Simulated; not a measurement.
## Run report: WH2BrClOF4, molecular dynamics (part 1 of 3)

The run: molecular dynamics of WH2BrClOF4. Method and program: RKS PBE/def2-SVP.

It belongs to a series of runs on one base structure; here: dynamics from the highest image of the converged band. Figures and captions count atoms from 1; the log counts them from 0 in places.

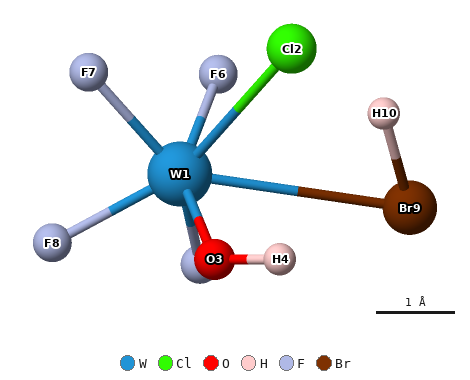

*The structure as given in the input (ball-and-stick view, seen at a tilt; atoms are numbered from 1 in the order of the input). Sticks mark near contacts.*

Bond lengths as drawn: Br–H 1.62 Å, Br–W 3.02 Å, Cl–W 2.64 Å, F–W 1.86 to 1.87 Å, H–O 0.98 Å and O–W 1.86 Å.

## The input
```yaml
crystal:
  periodic: [false, false, false]
  atoms:
    - { symbol: W, position_ang: [0.088585, -0.002075, -0.152852] }
    - { symbol: Cl, position_ang: [0.643408, -0.664739, 2.337619] }
    - { symbol: O, position_ang: [1.927298, -0.269382, -0.232936] }
    - { symbol: H, position_ang: [2.582418, -0.066372, 0.46716] }
    - { symbol: F, position_ang: [-0.078597, 1.557636, -1.171252] }
    - { symbol: F, position_ang: [-1.396565, 0.690495, 0.736965] }
    - { symbol: F, position_ang: [-0.73617, -1.65639, 0.135067] }
    - { symbol: F, position_ang: [0.000959, -0.707257, -1.885587] }
    - { symbol: Br, position_ang: [1.233039, 2.288271, 1.452149] }
    - { symbol: H, position_ang: [1.049027, 0.947111, 2.340166] }
basis:
  gaussian: { orbitals: def2-SVP }
hamiltonian:
  xc: pbe
md:
  timestep: 0.5
  n_steps: 200
  ensemble: nve
  temperature: 300.0
  initial_velocities: maxwell_boltzmann
  seed: 3968
```

Launched with:
```bash
dft run input.yaml --threads 4 --pin off --max-ram 5120MiB --backend cpu --events-out ev --progress --plain --runs-dir out
```

## Output
```
Engine: dft, aarch64-unknown-linux-gnu
Functional definition: PBE
  parameter kappa = 0.804
  parameter beta = 0.06672455060314922
  exchange = pbe_x(kappa = kappa, mu = beta*pi^2/3)
  correlation = pbe_c(beta = beta)
1698 factors; their error is unknown
mean field evaluation 1: about -97283.7161 eV, gradient 9.4e1 eV
mean field evaluation 2: about -97013.3264 eV, gradient 3.4e2 eV
mean field evaluation 4: about -97294.7797 eV, gradient 5.4e1 eV
mean field evaluation 8: about -97299.8773 eV, gradient 1.8e0 eV
mean field evaluation 16: about -97299.7559 eV, gradient 5.2e-2 eV
mean field -97299.75593456 eV, -3575.7000784519 hartree, gradient 2.4e-5 eV, S^2 0.000000; 0 other end points of the search recorded, 0 dependent functions left out
the calculation of the forces begins
reference -97299.75600245 eV, -3575.7000809468 hartree; 56, 56 occupied and 106, 106 virtual orbitals, 1698 factors
md step     0: t =     0.00 fs  T =   300.0 K  F+E_penalty+E_count = -97299.75593456 eV  E_kin = 0.310224 eV  conserved = -97299.44571057 eV  (37 SCF iters)
these checks for a lower state are left out or cut short: starts, cluster_reference, orbital_swaps, neighbouring_geometries, increment
1698 factors; their error is unknown
mean field evaluation 32: about -97299.7548 eV, gradient 1.5e-5 eV
mean field -97299.75478909 eV, -3575.7000363567 hartree, gradient 1.5e-5 eV, S^2 0.000000; 0 other end points of the search recorded, 0 dependent functions left out
the calculation of the forces begins
reference -97299.75485699 eV, -3575.7000388519 hartree; 56, 56 occupied and 106, 106 virtual orbitals, 1698 factors
md step     1: t =     0.50 fs  T =   298.9 K  F+E_penalty+E_count = -97299.75478909 eV  E_kin = 0.309081 eV  conserved = -97299.44570807 eV  (33 SCF iters)
[... from here on the SCF iterations and repeated set-up lines of each step are left out, up to the last step ...]
md step     2: t =     1.00 fs  T =   296.3 K  F+E_penalty+E_count = -97299.75205019 eV  E_kin = 0.306364 eV  conserved = -97299.44568615 eV  (33 SCF iters)
md step     3: t =     1.50 fs  T =   292.5 K  F+E_penalty+E_count = -97299.74810164 eV  E_kin = 0.302448 eV  conserved = -97299.44565375 eV  (33 SCF iters)
md step     4: t =     2.00 fs  T =   288.0 K  F+E_penalty+E_count = -97299.74348096 eV  E_kin = 0.297857 eV  conserved = -97299.44562438 eV  (33 SCF iters)
md step     5: t =     2.50 fs  T =   283.4 K  F+E_penalty+E_count = -97299.73867841 eV  E_kin = 0.293071 eV  conserved = -97299.44560722 eV  (33 SCF iters)
md step     6: t =     3.00 fs  T =   278.9 K  F+E_penalty+E_count = -97299.73397317 eV  E_kin = 0.288365 eV  conserved = -97299.44560776 eV  (33 SCF iters)
md step     7: t =     3.50 fs  T =   274.4 K  F+E_penalty+E_count = -97299.72935094 eV  E_kin = 0.283727 eV  conserved = -97299.44562441 eV  (33 SCF iters)
md step     8: t =     4.00 fs  T =   269.7 K  F+E_penalty+E_count = -97299.72453659 eV  E_kin = 0.278889 eV  conserved = -97299.44564784 eV  (33 SCF iters)
md step     9: t =     4.50 fs  T =   264.5 K  F+E_penalty+E_count = -97299.71913509 eV  E_kin = 0.273469 eV  conserved = -97299.44566578 eV  (33 SCF iters)
md step    10: t =     5.00 fs  T =   258.4 K  F+E_penalty+E_count = -97299.71282931 eV  E_kin = 0.267162 eV  conserved = -97299.44566722 eV  (33 SCF iters)
md step    11: t =     5.50 fs  T =   251.3 K  F+E_penalty+E_count = -97299.70555982 eV  E_kin = 0.259913 eV  conserved = -97299.44564693 eV  (33 SCF iters)
md step    12: t =     6.00 fs  T =   243.7 K  F+E_penalty+E_count = -97299.69760251 eV  E_kin = 0.251992 eV  conserved = -97299.44561051 eV  (33 SCF iters)
md step    13: t =     6.50 fs  T =   235.9 K  F+E_penalty+E_count = -97299.68948506 eV  E_kin = 0.243912 eV  conserved = -97299.44557313 eV  (33 SCF iters)
md step    14: t =     7.00 fs  T =   228.4 K  F+E_penalty+E_count = -97299.68176361 eV  E_kin = 0.236213 eV  conserved = -97299.44555083 eV  (33 SCF iters)
md step    15: t =     7.50 fs  T =   221.7 K  F+E_penalty+E_count = -97299.67477339 eV  E_kin = 0.229220 eV  conserved = -97299.44555292 eV  (33 SCF iters)
md step    16: t =     8.00 fs  T =   215.6 K  F+E_penalty+E_count = -97299.66848943 eV  E_kin = 0.222914 eV  conserved = -97299.44557551 eV  (33 SCF iters)
md step    17: t =     8.50 fs  T =   209.8 K  F+E_penalty+E_count = -97299.66258444 eV  E_kin = 0.216980 eV  conserved = -97299.44560408 eV  (33 SCF iters)
md step    18: t =     9.00 fs  T =   204.1 K  F+E_penalty+E_count = -97299.65664606 eV  E_kin = 0.211024 eV  conserved = -97299.44562203 eV  (32 SCF iters)
md step    19: t =     9.50 fs  T =   198.1 K  F+E_penalty+E_count = -97299.65042494 eV  E_kin = 0.204805 eV  conserved = -97299.44562020 eV  (33 SCF iters)
md step    20: t =    10.00 fs  T =   191.8 K  F+E_penalty+E_count = -97299.64397771 eV  E_kin = 0.198378 eV  conserved = -97299.44559963 eV  (33 SCF iters)
md step    21: t =    10.50 fs  T =   185.7 K  F+E_penalty+E_count = -97299.63764804 eV  E_kin = 0.192078 eV  conserved = -97299.44557026 eV  (33 SCF iters)
md step    22: t =    11.00 fs  T =   180.2 K  F+E_penalty+E_count = -97299.63191194 eV  E_kin = 0.186367 eV  conserved = -97299.44554527 eV  (37 SCF iters)
md step    23: t =    11.50 fs  T =   175.6 K  F+E_penalty+E_count = -97299.62717098 eV  E_kin = 0.181636 eV  conserved = -97299.44553545 eV  (33 SCF iters)
md step    24: t =    12.00 fs  T =   172.2 K  F+E_penalty+E_count = -97299.62358200 eV  E_kin = 0.178037 eV  conserved = -97299.44554533 eV  (34 SCF iters)
md step    25: t =    12.50 fs  T =   169.6 K  F+E_penalty+E_count = -97299.62098618 eV  E_kin = 0.175415 eV  conserved = -97299.44557160 eV  (33 SCF iters)
md step    26: t =    13.00 fs  T =   167.6 K  F+E_penalty+E_count = -97299.61896269 eV  E_kin = 0.173359 eV  conserved = -97299.44560401 eV  (35 SCF iters)
md step    27: t =    13.50 fs  T =   165.7 K  F+E_penalty+E_count = -97299.61699136 eV  E_kin = 0.171362 eV  conserved = -97299.44562897 eV  (34 SCF iters)
md step    28: t =    14.00 fs  T =   163.5 K  F+E_penalty+E_count = -97299.61466749 eV  E_kin = 0.169032 eV  conserved = -97299.44563507 eV  (34 SCF iters)
md step    29: t =    14.50 fs  T =   160.8 K  F+E_penalty+E_count = -97299.61188120 eV  E_kin = 0.166262 eV  conserved = -97299.44561870 eV  (34 SCF iters)
md step    30: t =    15.00 fs  T =   157.9 K  F+E_penalty+E_count = -97299.60887097 eV  E_kin = 0.163283 eV  conserved = -97299.44558755 eV  (34 SCF iters)
md step    31: t =    15.50 fs  T =   155.3 K  F+E_penalty+E_count = -97299.60610398 eV  E_kin = 0.160546 eV  conserved = -97299.44555795 eV  (33 SCF iters)
md step    32: t =    16.00 fs  T =   153.3 K  F+E_penalty+E_count = -97299.60402598 eV  E_kin = 0.158480 eV  conserved = -97299.44554636 eV  (34 SCF iters)
md step    33: t =    16.50 fs  T =   152.1 K  F+E_penalty+E_count = -97299.60281065 eV  E_kin = 0.157251 eV  conserved = -97299.44555975 eV  (34 SCF iters)
md step    34: t =    17.00 fs  T =   151.5 K  F+E_penalty+E_count = -97299.60225424 eV  E_kin = 0.156663 eV  conserved = -97299.44559115 eV  (34 SCF iters)
md step    35: t =    17.50 fs  T =   151.1 K  F+E_penalty+E_count = -97299.60188028 eV  E_kin = 0.156256 eV  conserved = -97299.44562391 eV  (34 SCF iters)
md step    36: t =    18.00 fs  T =   150.4 K  F+E_penalty+E_count = -97299.60118984 eV  E_kin = 0.155548 eV  conserved = -97299.44564221 eV  (34 SCF iters)
md step    37: t =    18.50 fs  T =   149.2 K  F+E_penalty+E_count = -97299.59990839 eV  E_kin = 0.154270 eV  conserved = -97299.44563815 eV  (34 SCF iters)
md step    38: t =    19.00 fs  T =   147.5 K  F+E_penalty+E_count = -97299.59810523 eV  E_kin = 0.152490 eV  conserved = -97299.44561536 eV  (34 SCF iters)
md step    39: t =    19.50 fs  T =   145.6 K  F+E_penalty+E_count = -97299.59614030 eV  E_kin = 0.150555 eV  conserved = -97299.44558504 eV  (34 SCF iters)
md step    40: t =    20.00 fs  T =   144.0 K  F+E_penalty+E_count = -97299.59448872 eV  E_kin = 0.148928 eV  conserved = -97299.44556102 eV  (34 SCF iters)
md step    41: t =    20.50 fs  T =   143.1 K  F+E_penalty+E_count = -97299.59352943 eV  E_kin = 0.147976 eV  conserved = -97299.44555299 eV  (34 SCF iters)
md step    42: t =    21.00 fs  T =   143.0 K  F+E_penalty+E_count = -97299.59338878 eV  E_kin = 0.147825 eV  conserved = -97299.44556406 eV  (34 SCF iters)
md step    43: t =    21.50 fs  T =   143.4 K  F+E_penalty+E_count = -97299.59389085 eV  E_kin = 0.148301 eV  conserved = -97299.44558962 eV  (34 SCF iters)
md step    44: t =    22.00 fs  T =   144.1 K  F+E_penalty+E_count = -97299.59463058 eV  E_kin = 0.149012 eV  conserved = -97299.44561874 eV  (37 SCF iters)
md step    45: t =    22.50 fs  T =   144.6 K  F+E_penalty+E_count = -97299.59514499 eV  E_kin = 0.149507 eV  conserved = -97299.44563848 eV  (34 SCF iters)
md step    46: t =    23.00 fs  T =   144.6 K  F+E_penalty+E_count = -97299.59511797 eV  E_kin = 0.149479 eV  conserved = -97299.44563877 eV  (34 SCF iters)
md step    47: t =    23.50 fs  T =   144.0 K  F+E_penalty+E_count = -97299.59453382 eV  E_kin = 0.148915 eV  conserved = -97299.44561855 eV  (34 SCF iters)
md step    48: t =    24.00 fs  T =   143.2 K  F+E_penalty+E_count = -97299.59369463 eV  E_kin = 0.148108 eV  conserved = -97299.44558708 eV  (34 SCF iters)
md step    49: t =    24.50 fs  T =   142.7 K  F+E_penalty+E_count = -97299.59307575 eV  E_kin = 0.147515 eV  conserved = -97299.44556083 eV  (34 SCF iters)
md step    50: t =    25.00 fs  T =   142.7 K  F+E_penalty+E_count = -97299.59307588 eV  E_kin = 0.147522 eV  conserved = -97299.44555438 eV  (34 SCF iters)
md step    51: t =    25.50 fs  T =   143.3 K  F+E_penalty+E_count = -97299.59379516 eV  E_kin = 0.148223 eV  conserved = -97299.44557166 eV  (34 SCF iters)
md step    52: t =    26.00 fs  T =   144.4 K  F+E_penalty+E_count = -97299.59497164 eV  E_kin = 0.149367 eV  conserved = -97299.44560423 eV  (34 SCF iters)
md step    53: t =    26.50 fs  T =   145.5 K  F+E_penalty+E_count = -97299.59611219 eV  E_kin = 0.150476 eV  conserved = -97299.44563581 eV  (34 SCF iters)
md step    54: t =    27.00 fs  T =   146.1 K  F+E_penalty+E_count = -97299.59674069 eV  E_kin = 0.151089 eV  conserved = -97299.44565186 eV  (34 SCF iters)
md step    55: t =    27.50 fs  T =   146.0 K  F+E_penalty+E_count = -97299.59662166 eV  E_kin = 0.150975 eV  conserved = -97299.44564636 eV  (34 SCF iters)
md step    56: t =    28.00 fs  T =   145.3 K  F+E_penalty+E_count = -97299.59585109 eV  E_kin = 0.150227 eV  conserved = -97299.44562379 eV  (34 SCF iters)
md step    57: t =    28.50 fs  T =   144.3 K  F+E_penalty+E_count = -97299.59478897 eV  E_kin = 0.149193 eV  conserved = -97299.44559565 eV  (34 SCF iters)
md step    58: t =    29.00 fs  T =   143.4 K  F+E_penalty+E_count = -97299.59388517 eV  E_kin = 0.148311 eV  conserved = -97299.44557403 eV  (34 SCF iters)
md step    59: t =    29.50 fs  T =   143.0 K  F+E_penalty+E_count = -97299.59348633 eV  E_kin = 0.147919 eV  conserved = -97299.44556760 eV  (34 SCF iters)
md step    60: t =    30.00 fs  T =   143.2 K  F+E_penalty+E_count = -97299.59369699 eV  E_kin = 0.148118 eV  conserved = -97299.44557877 eV  (34 SCF iters)
md step    61: t =    30.50 fs  T =   143.8 K  F+E_penalty+E_count = -97299.59434116 eV  E_kin = 0.148738 eV  conserved = -97299.44560277 eV  (34 SCF iters)
md step    62: t =    31.00 fs  T =   144.5 K  F+E_penalty+E_count = -97299.59503511 eV  E_kin = 0.149405 eV  conserved = -97299.44562993 eV  (33 SCF iters)
md step    63: t =    31.50 fs  T =   144.8 K  F+E_penalty+E_count = -97299.59534380 eV  E_kin = 0.149696 eV  conserved = -97299.44564818 eV  (33 SCF iters)
md step    64: t =    32.00 fs  T =   144.4 K  F+E_penalty+E_count = -97299.59496823 eV  E_kin = 0.149320 eV  conserved = -97299.44564850 eV  (34 SCF iters)
md step    65: t =    32.50 fs  T =   143.4 K  F+E_penalty+E_count = -97299.59388562 eV  E_kin = 0.148256 eV  conserved = -97299.44562946 eV  (34 SCF iters)
md step    66: t =    33.00 fs  T =   141.9 K  F+E_penalty+E_count = -97299.59237270 eV  E_kin = 0.146774 eV  conserved = -97299.44559889 eV  (37 SCF iters)
md step    67: t =    33.50 fs  T =   140.5 K  F+E_penalty+E_count = -97299.59088576 eV  E_kin = 0.145315 eV  conserved = -97299.44557086 eV  (33 SCF iters)
md step    68: t =    34.00 fs  T =   139.5 K  F+E_penalty+E_count = -97299.58984462 eV  E_kin = 0.144285 eV  conserved = -97299.44555917 eV  (33 SCF iters)
md step    69: t =    34.50 fs  T =   139.1 K  F+E_penalty+E_count = -97299.58942776 eV  E_kin = 0.143859 eV  conserved = -97299.44556876 eV  (33 SCF iters)
md step    70: t =    35.00 fs  T =   139.2 K  F+E_penalty+E_count = -97299.58949536 eV  E_kin = 0.143902 eV  conserved = -97299.44559363 eV  (33 SCF iters)
md step    71: t =    35.50 fs  T =   139.3 K  F+E_penalty+E_count = -97299.58967975 eV  E_kin = 0.144060 eV  conserved = -97299.44561997 eV  (34 SCF iters)
md step    72: t =    36.00 fs  T =   139.2 K  F+E_penalty+E_count = -97299.58958977 eV  E_kin = 0.143955 eV  conserved = -97299.44563478 eV  (34 SCF iters)
md step    73: t =    36.50 fs  T =   138.7 K  F+E_penalty+E_count = -97299.58901070 eV  E_kin = 0.143379 eV  conserved = -97299.44563169 eV  (34 SCF iters)
md step    74: t =    37.00 fs  T =   137.7 K  F+E_penalty+E_count = -97299.58800352 eV  E_kin = 0.142390 eV  conserved = -97299.44561302 eV  (34 SCF iters)
md step    75: t =    37.50 fs  T =   136.6 K  F+E_penalty+E_count = -97299.58687036 eV  E_kin = 0.141283 eV  conserved = -97299.44558752 eV  (33 SCF iters)
md step    76: t =    38.00 fs  T =   135.8 K  F+E_penalty+E_count = -97299.58602020 eV  E_kin = 0.140455 eV  conserved = -97299.44556561 eV  (33 SCF iters)
md step    77: t =    38.50 fs  T =   135.6 K  F+E_penalty+E_count = -97299.58580329 eV  E_kin = 0.140247 eV  conserved = -97299.44555580 eV  (33 SCF iters)
md step    78: t =    39.00 fs  T =   136.2 K  F+E_penalty+E_count = -97299.58637765 eV  E_kin = 0.140816 eV  conserved = -97299.44556182 eV  (33 SCF iters)
md step    79: t =    39.50 fs  T =   137.4 K  F+E_penalty+E_count = -97299.58765053 eV  E_kin = 0.142069 eV  conserved = -97299.44558145 eV  (33 SCF iters)
md step    80: t =    40.00 fs  T =   139.0 K  F+E_penalty+E_count = -97299.58931076 eV  E_kin = 0.143703 eV  conserved = -97299.44560795 eV  (33 SCF iters)
md step    81: t =    40.50 fs  T =   140.5 K  F+E_penalty+E_count = -97299.59093811 eV  E_kin = 0.145306 eV  conserved = -97299.44563171 eV  (33 SCF iters)
md step    82: t =    41.00 fs  T =   141.7 K  F+E_penalty+E_count = -97299.59215666 eV  E_kin = 0.146513 eV  conserved = -97299.44564331 eV  (34 SCF iters)
md step    83: t =    41.50 fs  T =   142.3 K  F+E_penalty+E_count = -97299.59277932 eV  E_kin = 0.147141 eV  conserved = -97299.44563801 eV  (34 SCF iters)
md step    84: t =    42.00 fs  T =   142.4 K  F+E_penalty+E_count = -97299.59288193 eV  E_kin = 0.147264 eV  conserved = -97299.44561803 eV  (34 SCF iters)
md step    85: t =    42.50 fs  T =   142.3 K  F+E_penalty+E_count = -97299.59276724 eV  E_kin = 0.147174 eV  conserved = -97299.44559290 eV  (35 SCF iters)
md step    86: t =    43.00 fs  T =   142.4 K  F+E_penalty+E_count = -97299.59281988 eV  E_kin = 0.147245 eV  conserved = -97299.44557495 eV  (34 SCF iters)
md step    87: t =    43.50 fs  T =   142.9 K  F+E_penalty+E_count = -97299.59331524 eV  E_kin = 0.147742 eV  conserved = -97299.44557353 eV  (34 SCF iters)
md step    88: t =    44.00 fs  T =   143.8 K  F+E_penalty+E_count = -97299.59427563 eV  E_kin = 0.148686 eV  conserved = -97299.44558990 eV  (34 SCF iters)
md step    89: t =    44.50 fs  T =   144.9 K  F+E_penalty+E_count = -97299.59545050 eV  E_kin = 0.149834 eV  conserved = -97299.44561654 eV  (36 SCF iters)
```

Timing: the PBE/def2-SVP dynamics run behind this (10 atoms in its input) took 8.7 min of wall time on 4 threads of Arm Neoverse V2, with a peak memory of 0.27 GiB. The host was shared with other jobs. The program was a development build.
